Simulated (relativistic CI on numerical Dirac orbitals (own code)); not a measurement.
# Relativistic CI calculation for Fe²⁺

- system: Fe²⁺.
- method: Dirac-Coulomb-Breit CI, KLI orbitals optimised for each configuration, model QED (radiative potential, 1s self-energy scaled to tabulated hydrogen-like ionisation energies), valence Slater integrals scaled by 0.9, multiplet model of core-to-valence dipole absorption (relativistic CI on numerical Dirac orbitals, in-house)

**Input file**
```
atom Fe  Z=26  charge=2  electrons=24
nucleus A=56  rms_radius_fm=3.7377
hamiltonian dirac-coulomb  breit=on  qed=on  c_scale=1
orbitals kli  potential=per-configuration
slater_scale 0.9
correlation none
mixing on
configurations
  [Ar] 3d6
  [He] 2s2 2p5 3s2 3p6 3d7
end
absorption L2,3 T=300 lorentz=0.4 gauss=0.3
crystal_field free
```

Hardware: 1 CPU thread, shared host.

The program writes its results to a structured record and prints no log; tables and figures of this report are taken from that record.

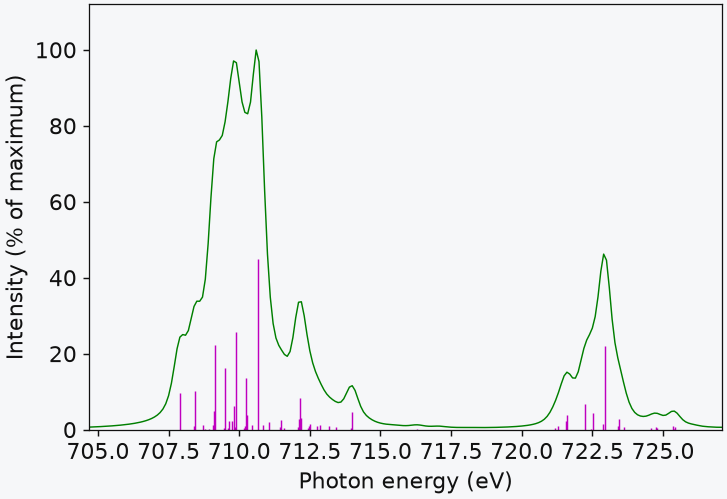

Figure 1. L₂,₃ X-ray absorption of Fe²⁺, [Ar] 3d⁶, in no crystal field (free ion). Sticks are the strongest transitions, on a scale of their own. Multiplet model: relativistic Dirac–Coulomb–Breit theory, one configuration a step, Slater integrals scaled by 0.9, 300 K, Voigt broadening (Lorentzian 0.4 eV, Gaussian 0.3 eV full widths), computed with a radial Dirac CI code. The main maxima lie at 709.8 eV (97), 710.6 eV (100), 712.2 eV (34), 714.0 eV (12), 721.6 eV (15) and 722.9 eV (46), heights in % of the largest; the centroid is at 712.8 eV. The lower edge holds 0.80 of the intensity (branching ratio, edges parted at 719 eV, split at the minimum of the curve and uncertain by about 0.02), and the core spin-orbit splitting of the orbitals is 13.0 eV. The ground state has S = 2.00.

**Summary**

- outcome: converged
- CPU time: 0.54 s

**Notes**

Limits: free-ion energies, so absolute edge positions are off by a few eV from solids.
